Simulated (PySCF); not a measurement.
Input file:

```
{"job": {"kind": "epr", "basis": "pcH-1"}, "charge": 0, "multiplicity": 2}
C      1.339612     1.024672     1.269995
C      0.683179     0.417120     0.118004
C      1.598217     0.353489    -1.110577
O      2.807358    -0.316216    -0.857027
C     -0.018408    -0.916416     0.426808
C     -1.236842    -0.461891     0.147570
C     -2.604573    -1.030677     0.148073
C     -0.768646     0.927044    -0.201988
H      2.404359     1.151324     1.280039
H      0.782883     1.215960     2.166793
H      1.057343    -0.130144    -1.938393
H      1.877605     1.364540    -1.417660
H      2.599669    -1.180171    -0.483967
H      0.376085    -1.850181     0.785322
H     -3.243912    -0.471161     0.830917
H     -3.042605    -0.958910    -0.847511
H     -2.587444    -2.074100     0.453827
H     -1.116691     1.716894     0.460197
H     -0.916992     1.228074    -1.237883
```

Launched as:

```sh
OMP_NUM_THREADS=1 python probes_run.py task.json out
```

Geometry: GFN2-xTB.

Level of theory: UKS B3LYP, pcH-1 on C H O, non-relativistic, mean-field spin-orbit, GIAO (PySCF 2.14.0, density-fitted response routines).

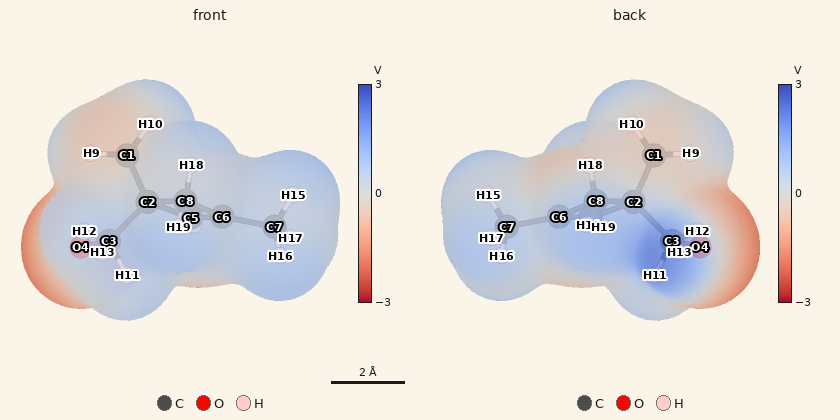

C7H11O (doublet). The molecular electrostatic potential painted on the density surface at 0.002 e/bohr³, seen from the front and from behind; red is negative and blue positive.

### Where is the surface potential most negative and most positive?

The most negative region (about −1.7 V) lies over O4, the most positive (about +2.1 V) over H13. O4 is a likely acceptor of a hydrogen bond.

Time and hardware: the PySCF run behind this (19 atoms in its input) needed 1.7 min of wall time on one thread of Arm Neoverse V1, with a peak memory of 1.1 GiB. The host was shared, so the time is rough.
